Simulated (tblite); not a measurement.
Geometry relaxation, with input and output: C8H14OSi

The run: geometry relaxation of C8H14OSi. Method and program: GFN2-xTB geometry optimisation, gas phase (tblite 0.8.0).

It belongs to a series of runs on one base structure; here: H on C replaced by isopropenyl.

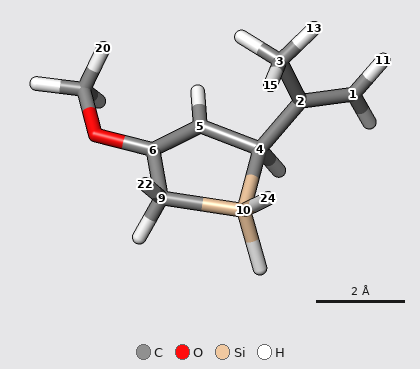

**Figure 1.** The structure as given in the input (stick view, seen at a tilt; atoms are numbered from 1 in the order of the input). Bond lengths as drawn: C–C 1.35 to 1.52 Å, C–H 1.08 to 1.11 Å, C–O 1.38 to 1.43 Å, C–Si 1.91 to 1.95 Å and H–Si 1.48 to 1.49 Å.

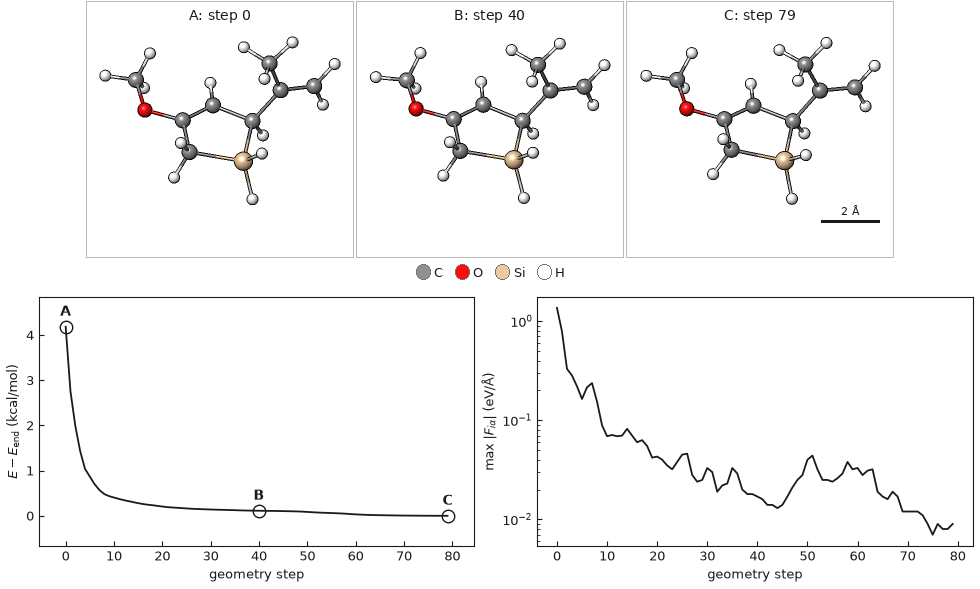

**Figure 2.** Frames of the relaxation (ball-and-stick view, seen at a tilt) above the curves, on which the letters mark them (steps are counted from 0).

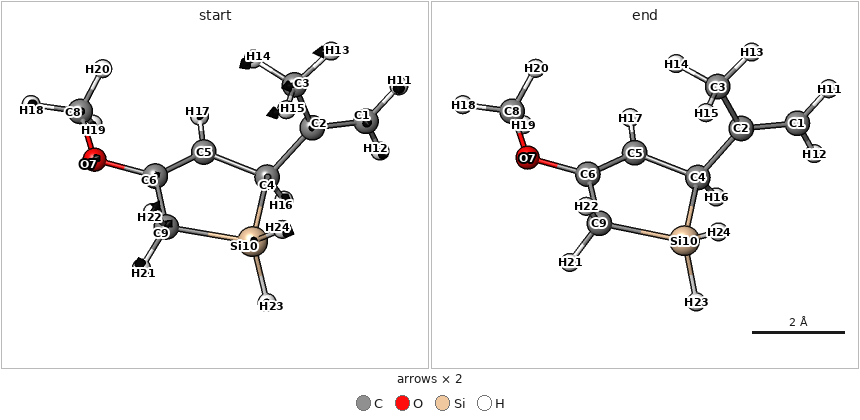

**Figure 3.** Before (left) and after (right) the relaxation, at one scale (ball-and-stick view, seen at a tilt). The black arrows give the displacements, magnified 2 times. The atom that moves furthest after the best rigid fit is H15 (0.27 Å). By element the largest moves are H 0.27 Å, C 0.17 Å, O 0.10 Å, Si 0.09 Å. Among the contacts that change: O7–C8 1.433 → 1.404 Å, C5–C6 1.357 → 1.328 Å, Si10–H24 1.491 → 1.464 Å, C3–H13 1.112 → 1.087 Å. Among the angles that change: Si10–C4–H16 106.3° → 110.5°, Si10–C9–H21 110.5° → 113.9°, H23–Si10–H24 113.6° → 110.2°. After 79 geometry steps the energy has fallen by 4.18 kcal/mol. The largest force component goes from 1.4 to 0.009 eV/Å. (Atoms are counted from 1 in the order of the input.)

These pictures come from the run below.

Input
```
{"job": {"kind": "relax", "xc": "GFN2-xTB", "basis": "xTB"}, "charge": 0, "multiplicity": 1}
C     -2.523200    -0.851200     1.819000
C     -1.739400    -0.208700     0.932100
C     -1.911100     1.256000     0.674100
C     -0.615000    -0.950600     0.223400
C      0.737000    -0.279800     0.390300
C      1.427400     0.051200    -0.729500
O      2.658200     0.668000    -0.799500
C      3.287100     1.023800     0.437500
C      0.836900    -0.283000    -2.076700
Si    -0.826800    -1.147600    -1.700200
H     -3.332200    -0.331300     2.342500
H     -2.414800    -1.907700     2.043800
H     -2.763300     1.676600     1.251600
H     -1.021900     1.822800     0.951300
H     -2.132700     1.451600    -0.385000
H     -0.524100    -1.978600     0.634500
H      1.101500    -0.088900     1.390500
H      4.234100     1.494800     0.200100
H      3.489600     0.132800     1.042500
H      2.674100     1.737200     0.997000
H      1.487400    -0.941800    -2.636100
H      0.658300     0.635800    -2.654700
H     -0.806900    -2.570800    -2.100800
H     -1.992200    -0.390900    -2.240100
```

The first line tells a small driver script what to run in tblite; the rest is the geometry in Å.

Launched with:
```bash
OMP_NUM_THREADS=1 python <driver script> task.json out
```

Log
```
step      E/eV     max force
  0    -816.52746    1.467
  1    -816.58956    0.964
  2    -816.62265    0.430
  3    -816.64670    0.351
  4    -816.66382    0.263
  5    -816.67125    0.172
  6    -816.67861    0.216
  7    -816.68423    0.352
  8    -816.68804    0.160
  9    -816.69003    0.113
 10    -816.69138    0.097
 11    -816.69267    0.091
 12    -816.69381    0.073
 13    -816.69480    0.071
 14    -816.69578    0.083
 15    -816.69677    0.090
 16    -816.69760    0.062
 17    -816.69822    0.065
 18    -816.69876    0.056
 19    -816.69935    0.061
 20    -816.69999    0.059
 21    -816.70052    0.051
 22    -816.70088    0.038
 23    -816.70117    0.035
 24    -816.70148    0.045
 25    -816.70181    0.054
 26    -816.70211    0.049
 27    -816.70233    0.034
 28    -816.70250    0.027
 29    -816.70267    0.033
 30    -816.70284    0.038
 31    -816.70298    0.032
 32    -816.70310    0.023
 33    -816.70321    0.026
 34    -816.70334    0.025
 35    -816.70349    0.036
 36    -816.70365    0.032
 37    -816.70378    0.020
 38    -816.70388    0.021
 39    -816.70396    0.021
 40    -816.70403    0.022
 41    -816.70410    0.020
 42    -816.70416    0.017
 43    -816.70421    0.017
 44    -816.70428    0.018
 45    -816.70436    0.021
 46    -816.70446    0.024
 47    -816.70457    0.027
 48    -816.70470    0.030
 49    -816.70489    0.031
 50    -816.70516    0.040
 51    -816.70545    0.044
 52    -816.70570    0.032
 53    -816.70590    0.031
 54    -816.70607    0.029
 55    -816.70623    0.029
 56    -816.70641    0.029
 57    -816.70663    0.033
 58    -816.70690    0.038
 59    -816.70722    0.037
 60    -816.70751    0.038
 61    -816.70774    0.030
 62    -816.70792    0.032
 63    -816.70808    0.033
 64    -816.70821    0.023
 65    -816.70830    0.020
 66    -816.70838    0.019
 67    -816.70845    0.019
 68    -816.70853    0.018
 69    -816.70859    0.016
 70    -816.70864    0.015
 71    -816.70868    0.014
 72    -816.70872    0.014
 73    -816.70876    0.011
 74    -816.70879    0.010
 75    -816.70882    0.012
 76    -816.70884    0.012
 77    -816.70886    0.011
 78    -816.70888    0.010
 79    -816.70891    0.010
```

Trajectory as extended XYZ (Å, eV, eV/Å), 9 of the 80 frames kept, from step=0 to step=79
```
24
Properties=species:S:1:pos:R:3:forces:R:3 step=0 energy=-816.52746
C    -2.5232   -0.8512    1.8190    0.2360   0.5870  -0.5130
C    -1.7394   -0.2087    0.9321   -0.1580  -1.0040   0.8550
C    -1.9111    1.2560    0.6741   -0.6010   0.3680  -0.0450
C    -0.6150   -0.9506    0.2234   -0.0130  -0.0020  -0.0570
C     0.7370   -0.2798    0.3903    0.4030   0.3720  -1.3610
C     1.4274    0.0512   -0.7295   -0.4240  -0.2260   1.0620
O     2.6582    0.6680   -0.7995   -0.0120  -0.0030   0.6670
C     3.2871    1.0238    0.4375   -0.3940  -0.2750  -0.4830
C     0.8369   -0.2830   -2.0767   -0.5790   0.2570   0.2040
Si   -0.8268   -1.1476   -1.7002   -0.1040   0.2740   0.3710
H    -3.3322   -0.3313    2.3425    0.4060  -0.2780  -0.2740
H    -2.4148   -1.9077    2.0438    0.0140   0.3230  -0.1080
H    -2.7633    1.6766    1.2516    0.5260  -0.4020  -0.2510
H    -1.0219    1.8228    0.9513    0.0400  -0.1350  -0.1050
H    -2.1327    1.4516   -0.3850    0.2330  -0.1320   0.2300
H    -0.5241   -1.9786    0.6345   -0.2400   0.4990   0.0970
H     1.1015   -0.0889    1.3905   -0.1160  -0.0240  -0.1230
H     4.2341    1.4948    0.2001    0.0760   0.0470  -0.2530
H     3.4896    0.1328    1.0425   -0.1430   0.0600  -0.0070
H     2.6741    1.7372    0.9970   -0.0490  -0.1230   0.0090
H     1.4874   -0.9418   -2.6361    0.3120   0.1450  -0.1400
H     0.6583    0.6358   -2.6547    0.3730  -0.2630   0.0940
H    -0.8069   -2.5708   -2.1008   -0.1020   0.2520   0.0200
H    -1.9922   -0.3909   -2.2401    0.3170  -0.3170   0.1110
24
Properties=species:S:1:pos:R:3:forces:R:3 step=10 energy=-816.69138
C    -2.5161   -0.8496    1.8078    0.0360   0.0400  -0.0640
C    -1.7248   -0.2186    0.9509    0.0270  -0.0270   0.0230
C    -1.8998    1.2431    0.6694    0.0270  -0.0620  -0.0080
C    -0.6198   -0.9372    0.2316    0.0010  -0.0080   0.0070
C     0.7171   -0.2545    0.3755   -0.0030  -0.0150  -0.0300
C     1.4081    0.0555   -0.7171   -0.0640  -0.0190   0.0600
O     2.6364    0.6518   -0.7843   -0.0100   0.0100  -0.0330
C     3.2611    1.0067    0.4214    0.0190   0.0120   0.0190
C     0.8282   -0.2671   -2.0673   -0.0100   0.0100   0.0220
Si   -0.8268   -1.1200   -1.6705   -0.0030  -0.0240   0.0100
H    -3.3142   -0.3377    2.3176   -0.0330  -0.0330   0.0310
H    -2.4008   -1.8976    2.0275   -0.0180  -0.0050   0.0090
H    -2.7351    1.6315    1.2487    0.0470   0.0690  -0.0500
H    -0.9974    1.7963    0.9321   -0.0260  -0.0400  -0.0270
H    -2.0949    1.4064   -0.3905    0.0280  -0.0050   0.0180
H    -0.5510   -1.9325    0.6865    0.0430  -0.0100  -0.0200
H     1.0738   -0.0788    1.3788   -0.0150   0.0470   0.0010
H     4.2019    1.4777    0.1410    0.0140   0.0020   0.0150
H     3.4644    0.1299    1.0459   -0.0120  -0.0150  -0.0260
H     2.6569    1.7167    0.9969   -0.0180  -0.0030  -0.0270
H     1.5229   -0.9005   -2.6215   -0.0170   0.0410   0.0360
H     0.7188    0.6486   -2.6494    0.0300   0.0020   0.0150
H    -0.8364   -2.5259   -2.0892   -0.0170   0.0110   0.0110
H    -1.9840   -0.4244   -2.2345   -0.0250   0.0220   0.0050
24
Properties=species:S:1:pos:R:3:forces:R:3 step=20 energy=-816.69999
C    -2.5229   -0.8600    1.8080    0.0190   0.0350  -0.0370
C    -1.7252   -0.2306    0.9567    0.0210  -0.0010   0.0050
C    -1.8772    1.2302    0.6560    0.0030  -0.0140  -0.0010
C    -0.6170   -0.9441    0.2396    0.0030  -0.0050  -0.0100
C     0.7100   -0.2439    0.3850    0.0110  -0.0060  -0.0190
C     1.3986    0.0657   -0.7080   -0.0390  -0.0160   0.0190
O     2.6248    0.6637   -0.7891   -0.0080   0.0170  -0.0290
C     3.2559    1.0073    0.4150    0.0060   0.0090   0.0200
C     0.8199   -0.2584   -2.0560   -0.0180  -0.0070  -0.0070
Si   -0.8358   -1.1137   -1.6612    0.0350  -0.0190  -0.0350
H    -3.3246   -0.3545    2.3189   -0.0210   0.0080   0.0030
H    -2.4089   -1.9085    2.0269   -0.0030  -0.0020  -0.0020
H    -2.7044    1.6582    1.2183    0.0270  -0.0080  -0.0100
H    -0.9637    1.7681    0.9105   -0.0160  -0.0320  -0.0080
H    -2.0609    1.3809   -0.4081    0.0180  -0.0170   0.0210
H    -0.5297   -1.9438    0.6816   -0.0040   0.0140   0.0280
H     1.0539   -0.0461    1.3881    0.0120   0.0080   0.0160
H     4.2003    1.4741    0.1436    0.0280   0.0130  -0.0170
H     3.4493    0.1227    1.0288    0.0070  -0.0330   0.0320
H     2.6513    1.7149    0.9896   -0.0120   0.0380   0.0430
H     1.5198   -0.8914   -2.6025   -0.0250   0.0140  -0.0100
H     0.7251    0.6623   -2.6334   -0.0200  -0.0340  -0.0110
H    -0.8561   -2.5189   -2.0826   -0.0030   0.0180   0.0030
H    -1.9943   -0.4144   -2.2180   -0.0210   0.0210   0.0050
24
Properties=species:S:1:pos:R:3:forces:R:3 step=30 energy=-816.70284
C    -2.5277   -0.8609    1.8017   -0.0100  -0.0020   0.0060
C    -1.7207   -0.2376    0.9561    0.0100  -0.0020   0.0060
C    -1.8589    1.2206    0.6472    0.0000   0.0050   0.0030
C    -0.6124   -0.9540    0.2452    0.0070  -0.0100  -0.0140
C     0.7096   -0.2452    0.3864    0.0050   0.0030   0.0070
C     1.3914    0.0740   -0.7074   -0.0030   0.0040  -0.0110
O     2.6116    0.6869   -0.7840   -0.0070   0.0070  -0.0090
C     3.2529    1.0143    0.4215   -0.0030   0.0020  -0.0040
C     0.8112   -0.2572   -2.0545   -0.0140  -0.0040  -0.0010
Si   -0.8416   -1.1166   -1.6551    0.0190   0.0010  -0.0330
H    -3.3314   -0.3523    2.3072   -0.0070   0.0060  -0.0060
H    -2.4182   -1.9097    2.0227   -0.0110   0.0020   0.0010
H    -2.6809    1.6632    1.2040   -0.0020  -0.0020   0.0040
H    -0.9391    1.7464    0.8995    0.0040   0.0070  -0.0040
H    -2.0370    1.3623   -0.4182    0.0050   0.0130   0.0000
H    -0.5223   -1.9494    0.6948    0.0000  -0.0080   0.0050
H     1.0519   -0.0356    1.3881    0.0120  -0.0140   0.0100
H     4.2008    1.4725    0.1450    0.0100   0.0070  -0.0070
H     3.4427    0.1233    1.0288   -0.0070  -0.0170  -0.0010
H     2.6630    1.7256    1.0087   -0.0130   0.0120   0.0040
H     1.5088   -0.8885   -2.6056   -0.0040   0.0070   0.0130
H     0.7048    0.6574   -2.6391    0.0010  -0.0060   0.0130
H    -0.8690   -2.5175   -2.0869   -0.0070   0.0080   0.0000
H    -2.0012   -0.4022   -2.1986    0.0150  -0.0220   0.0180
24
Properties=species:S:1:pos:R:3:forces:R:3 step=40 energy=-816.70403
C    -2.5332   -0.8572    1.7936   -0.0120  -0.0060   0.0060
C    -1.7146   -0.2408    0.9540    0.0070  -0.0050   0.0070
C    -1.8456    1.2186    0.6449    0.0020   0.0010   0.0030
C    -0.6057   -0.9640    0.2495    0.0030  -0.0090  -0.0110
C     0.7156   -0.2537    0.3899   -0.0040   0.0020   0.0040
C     1.3868    0.0812   -0.7059    0.0030   0.0000  -0.0090
O     2.5991    0.7091   -0.7855   -0.0010  -0.0070   0.0060
C     3.2472    1.0215    0.4204   -0.0010   0.0010  -0.0030
C     0.8067   -0.2537   -2.0519   -0.0090  -0.0050  -0.0010
Si   -0.8383   -1.1258   -1.6511   -0.0080   0.0110  -0.0150
H    -3.3380   -0.3413    2.2901   -0.0040   0.0100  -0.0040
H    -2.4365   -1.9062    2.0195    0.0040   0.0000  -0.0110
H    -2.6665    1.6619    1.2025   -0.0050   0.0090   0.0030
H    -0.9250    1.7430    0.8969    0.0120  -0.0020   0.0060
H    -2.0229    1.3636   -0.4200    0.0000   0.0020  -0.0060
H    -0.5182   -1.9579    0.7024   -0.0050  -0.0050   0.0080
H     1.0628   -0.0511    1.3915    0.0020  -0.0050   0.0000
H     4.1985    1.4736    0.1440   -0.0030   0.0040   0.0040
H     3.4295    0.1219    1.0185    0.0030   0.0090  -0.0040
H     2.6642    1.7330    1.0155    0.0020  -0.0050  -0.0050
H     1.5097   -0.8811   -2.6004   -0.0030   0.0040   0.0000
H     0.6949    0.6591   -2.6377   -0.0050  -0.0030   0.0080
H    -0.8774   -2.5225   -2.0949    0.0170   0.0080   0.0110
H    -2.0047   -0.4113   -2.1782    0.0040  -0.0100   0.0020
24
Properties=species:S:1:pos:R:3:forces:R:3 step=49 energy=-816.70489
C    -2.5423   -0.8531    1.7834   -0.0230  -0.0100   0.0020
C    -1.7116   -0.2415    0.9529    0.0170  -0.0050   0.0150
C    -1.8292    1.2194    0.6479    0.0050   0.0010  -0.0080
C    -0.6048   -0.9731    0.2543    0.0190   0.0040  -0.0170
C     0.7185   -0.2665    0.3924    0.0100   0.0140   0.0120
C     1.3826    0.0814   -0.7037    0.0060   0.0010  -0.0170
O     2.5908    0.7166   -0.7877    0.0000  -0.0110   0.0160
C     3.2423    1.0278    0.4167   -0.0020   0.0000   0.0020
C     0.7992   -0.2484   -2.0487   -0.0210  -0.0040  -0.0110
Si   -0.8391   -1.1298   -1.6459   -0.0180  -0.0120  -0.0150
H    -3.3468   -0.3286    2.2704   -0.0150  -0.0060   0.0170
H    -2.4567   -1.9038    2.0047   -0.0070  -0.0010   0.0030
H    -2.6486    1.6697    1.2020    0.0000   0.0040   0.0140
H    -0.9045    1.7345    0.9027    0.0110   0.0070   0.0080
H    -2.0030    1.3667   -0.4169    0.0050   0.0120  -0.0280
H    -0.5225   -1.9663    0.7105   -0.0090   0.0100  -0.0040
H     1.0716   -0.0718    1.3931    0.0030   0.0030   0.0170
H     4.1920    1.4841    0.1404   -0.0130  -0.0040  -0.0010
H     3.4280    0.1257    1.0101    0.0070   0.0250   0.0040
H     2.6578    1.7366    1.0141    0.0100  -0.0170   0.0030
H     1.5037   -0.8708   -2.6009   -0.0090   0.0110  -0.0100
H     0.6796    0.6660   -2.6295    0.0070   0.0090  -0.0020
H    -0.8520   -2.5265   -2.0876   -0.0050  -0.0130  -0.0040
H    -2.0168   -0.4286   -2.1673    0.0220  -0.0190   0.0050
24
Properties=species:S:1:pos:R:3:forces:R:3 step=59 energy=-816.70722
C    -2.5771   -0.8400    1.7511    0.0050  -0.0080  -0.0010
C    -1.7082   -0.2401    0.9513    0.0300  -0.0090   0.0120
C    -1.7769    1.2262    0.6566   -0.0070   0.0000  -0.0070
C    -0.6042   -0.9910    0.2670    0.0290  -0.0050  -0.0210
C     0.7248   -0.2932    0.4003    0.0180  -0.0060  -0.0060
C     1.3717    0.0767   -0.6992    0.0160  -0.0050  -0.0120
O     2.5759    0.7188   -0.7891    0.0050   0.0000   0.0310
C     3.2309    1.0441    0.4097    0.0030  -0.0030   0.0210
C     0.7711   -0.2291   -2.0429   -0.0040  -0.0060  -0.0110
Si   -0.8371   -1.1608   -1.6336   -0.0200  -0.0040   0.0000
H    -3.3816   -0.3054    2.2275   -0.0010   0.0120  -0.0010
H    -2.5216   -1.8951    1.9602   -0.0060  -0.0130   0.0010
H    -2.5888    1.6970    1.2036   -0.0180   0.0110   0.0160
H    -0.8406    1.7127    0.9260    0.0020  -0.0050   0.0090
H    -1.9324    1.3841   -0.4096    0.0040   0.0140  -0.0290
H    -0.5334   -1.9813    0.7303   -0.0100   0.0140   0.0100
H     1.0979   -0.1220    1.3988   -0.0200   0.0100  -0.0010
H     4.1669    1.5226    0.1235   -0.0220  -0.0060   0.0070
H     3.4447    0.1490    1.0042    0.0080   0.0030  -0.0190
H     2.6370    1.7370    1.0169    0.0030  -0.0060  -0.0260
H     1.4746   -0.8240   -2.6256    0.0170   0.0010   0.0090
H     0.6307    0.6973   -2.5999   -0.0320   0.0110   0.0140
H    -0.7936   -2.5595   -2.0723   -0.0140   0.0120   0.0060
H    -2.0425   -0.5045   -2.1473    0.0150  -0.0120  -0.0010
24
Properties=species:S:1:pos:R:3:forces:R:3 step=69 energy=-816.70859
C    -2.5908   -0.8329    1.7303   -0.0040   0.0060  -0.0040
C    -1.7028   -0.2394    0.9467    0.0120   0.0010   0.0100
C    -1.7489    1.2301    0.6610   -0.0030   0.0020  -0.0040
C    -0.5999   -1.0015    0.2724    0.0060  -0.0020   0.0000
C     0.7317   -0.3090    0.4035   -0.0050   0.0050  -0.0020
C     1.3706    0.0705   -0.6975    0.0000  -0.0030   0.0030
O     2.5736    0.7145   -0.7900   -0.0040   0.0010   0.0080
C     3.2260    1.0506    0.4073   -0.0020  -0.0040   0.0050
C     0.7562   -0.2216   -2.0385    0.0030   0.0040   0.0020
Si   -0.8346   -1.1824   -1.6265    0.0020  -0.0070   0.0060
H    -3.3934   -0.2878    2.1977   -0.0100   0.0090   0.0040
H    -2.5575   -1.8903    1.9335    0.0100  -0.0010  -0.0040
H    -2.5598    1.7097    1.2031   -0.0100  -0.0040   0.0040
H    -0.8088    1.7007    0.9453   -0.0020  -0.0010   0.0040
H    -1.8895    1.3996   -0.4062    0.0050  -0.0020  -0.0110
H    -0.5394   -1.9866    0.7471    0.0070  -0.0010  -0.0040
H     1.1049   -0.1397    1.4022    0.0010  -0.0020  -0.0060
H     4.1511    1.5479    0.1191   -0.0090  -0.0020   0.0000
H     3.4601    0.1594    0.9992    0.0010  -0.0060  -0.0060
H     2.6201    1.7315    1.0152   -0.0010  -0.0030  -0.0070
H     1.4657   -0.7857   -2.6436   -0.0030  -0.0010  -0.0050
H     0.5819    0.7142   -2.5700   -0.0020   0.0080   0.0020
H    -0.7763   -2.5807   -2.0617    0.0030  -0.0070   0.0040
H    -2.0518   -0.5517   -2.1424    0.0050   0.0100   0.0020
24
Properties=species:S:1:pos:R:3:forces:R:3 step=79 energy=-816.70891
C    -2.5954   -0.8284    1.7237   -0.0030  -0.0050  -0.0030
C    -1.6997   -0.2388    0.9460    0.0050   0.0040   0.0060
C    -1.7405    1.2309    0.6610   -0.0030   0.0030  -0.0030
C    -0.5973   -1.0053    0.2757   -0.0010   0.0000   0.0050
C     0.7342   -0.3135    0.4043   -0.0050   0.0040   0.0020
C     1.3692    0.0686   -0.6978    0.0030   0.0000   0.0020
O     2.5708    0.7143   -0.7914    0.0010   0.0030   0.0000
C     3.2223    1.0501    0.4059    0.0050   0.0000  -0.0010
C     0.7499   -0.2178   -2.0374    0.0030   0.0040   0.0030
Si   -0.8326   -1.1901   -1.6222    0.0010   0.0020   0.0030
H    -3.3993   -0.2805    2.1863    0.0030  -0.0010   0.0000
H    -2.5656   -1.8862    1.9249   -0.0010  -0.0050   0.0060
H    -2.5559    1.7098    1.1972   -0.0040   0.0010  -0.0060
H    -0.8024    1.7000    0.9548   -0.0030   0.0000   0.0030
H    -1.8710    1.4012   -0.4074    0.0040   0.0020  -0.0050
H    -0.5366   -1.9889    0.7530   -0.0040  -0.0020   0.0030
H     1.1100   -0.1462    1.4022    0.0050  -0.0010  -0.0020
H     4.1432    1.5543    0.1179    0.0080   0.0050  -0.0010
H     3.4634    0.1584    0.9938   -0.0010  -0.0080   0.0010
H     2.6130    1.7255    1.0163   -0.0040  -0.0020   0.0010
H     1.4591   -0.7714   -2.6522    0.0010   0.0010  -0.0040
H     0.5654    0.7223   -2.5581   -0.0010   0.0020  -0.0060
H    -0.7665   -2.5895   -2.0522   -0.0010  -0.0040  -0.0020
H    -2.0496   -0.5590   -2.1366   -0.0090  -0.0010  -0.0030
```

Results in brief

```json
{"quantity": "outcome", "value": "converged"}
{"quantity": "total energy", "value": "−816.7089 eV"}
{"quantity": "hardware", "value": "1 CPU thread, shared host"}
{"quantity": "wall time", "value": "1.5 s"}
{"quantity": "peak memory", "value": "0.18 GiB"}
```

Hardware: one thread of Arm Neoverse N1. The machine was shared with other jobs.
